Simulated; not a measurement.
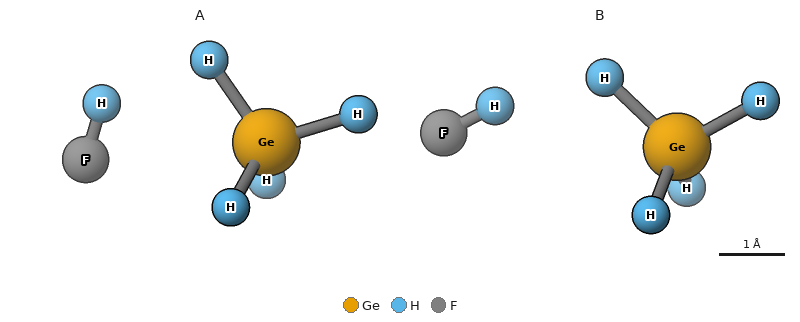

Two geometries of GeH₅F, drawn at one scale. One is the start of a relaxation, the other its converged end. Style: ball-and-stick. Shown at a tilt.

All numbers below come from an electronic-structure code, RKS PBE0-D4/def2-mTZVP. (no spin polarisation; force threshold 0.03 eV/Å; at most 50 steps)

Which geometry has the lower energy?

Answer. Structure B is the relaxed one. The run was meant to prepare an end point of a later path (reaction) calculation, from a guessed geometry; whether the relaxed structure still is that end point isn't judged here. Over 14 accepted moves (16 points after the start) the energy falls by 1.88 kcal/mol. The largest force component goes from 0.45 to 0.011 eV/Å. The line search rejected the trial steps at points 6, 9 of the run, counted from 0. The atom that moves furthest after the best rigid fit is the F atom (0.77 Å). By element the largest moves are F 0.77 Å, H 0.34 Å, Ge 0.18 Å. Some distances before and after: Ge–H 1.540 → 1.532 Å, F–H 0.925 → 0.930 Å.

Timing: the PBE0-D4/def2-mTZVP relaxation behind this (7 atoms in its input) took 35 s of wall time on one thread of Intel Xeon at 2.7 GHz, with a peak memory of 0.14 GiB. The host was shared, so the time is rough. The program was a development build.
